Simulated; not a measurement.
# States layer by layer in Cu(310)

The density of states of Cu(310), projected onto the atoms of each layer (PBEsol, 16 × 12 k-points in the plane). Symbols along the top name the layers, the dashed line is the Fermi level. The brightest or darkest 1 % of values share one colour.

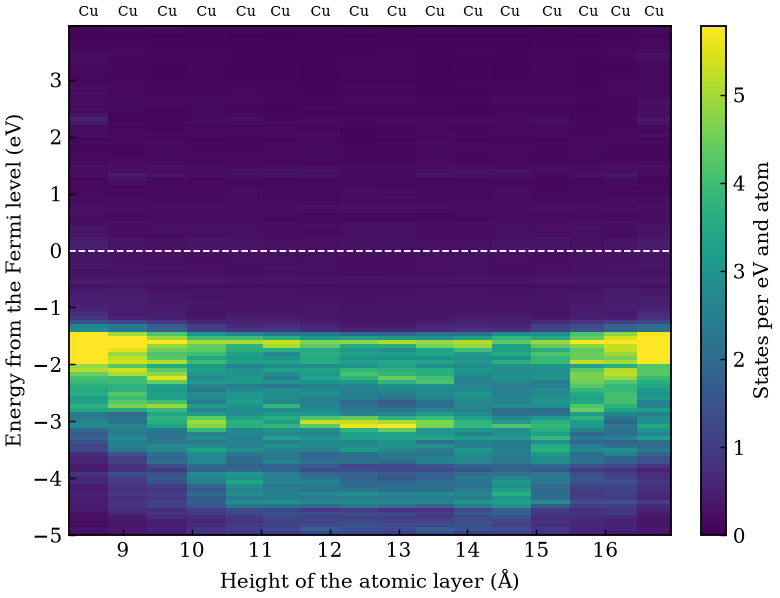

Within 1 eV of the Fermi level the lowest layer holds 0.34 states per eV and atom, the topmost 0.32 and the middle one 0.24. Near the lower face the layers keep the bulk's spacing, near the upper one they are relaxed.

Values given without a source come from calculations.

Cost of the run (SCF and DOS, PBEsol, Cu, 16 atoms, k-mesh 16×12×1, cutoff 420 eV): 4 min of wall time on 4 threads of Intel Xeon Platinum 8488C (Sapphire Rapids), shared host.
